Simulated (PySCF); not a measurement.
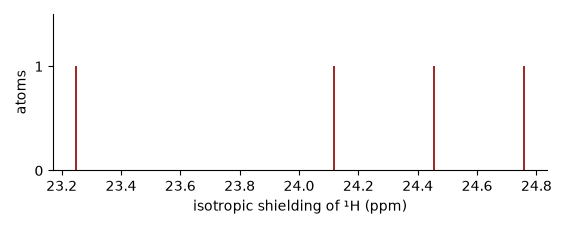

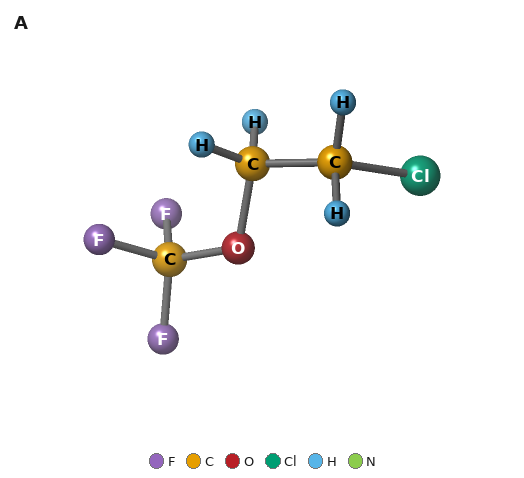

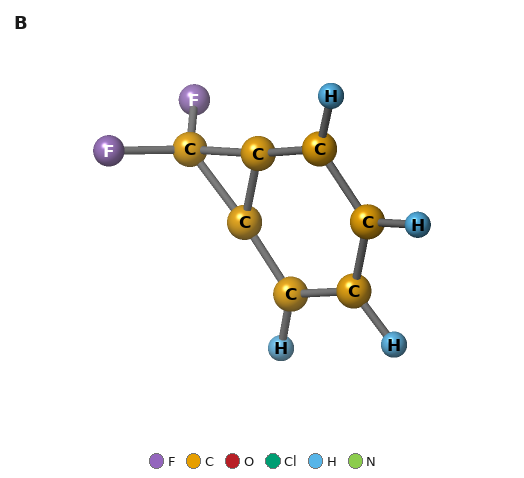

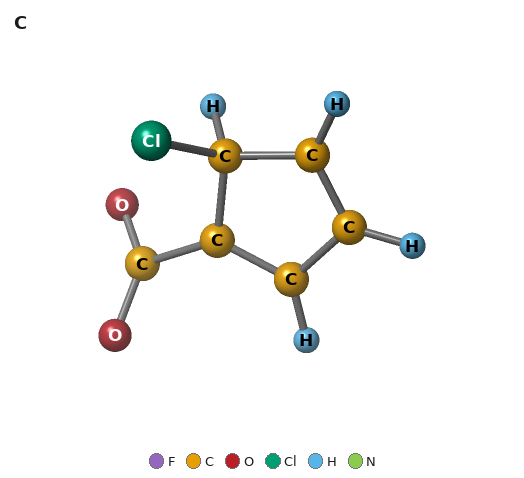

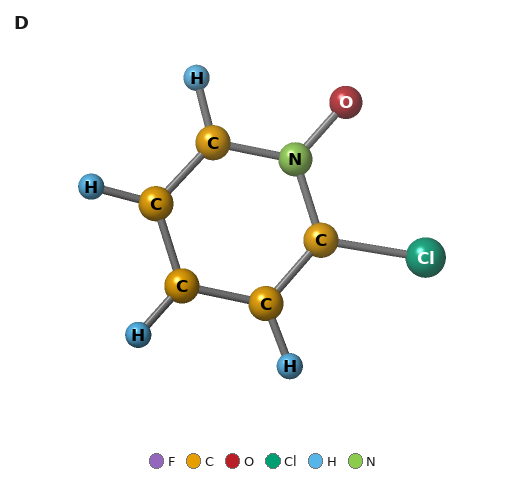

The sticks are computed shieldings of one of the molecules, for one fixed geometry (GFN2-xTB) with near-equal lines merged to their mean. Low shielding means a high chemical shift. Method: GIAO PBE0/pcSseg-1 NMR shielding, non-relativistic, gas phase (PySCF 2.14.0).

Which molecule gives this pattern?

Answer. D, `[O-][n+]1ccccc1Cl`. Its 4 H atoms give lines at 23.25, 24.12, 24.46, 24.76 ppm.

Cost: 4 timed runs behind this (PBE0/pcSseg-1 NMR shielding; inputs of 12 to 13 atoms) took 13 to 28 s of wall time each, on one thread of AMD EPYC 9R45 or Intel Xeon Platinum 8488C. The hosts were shared with other jobs, which can slow a run.
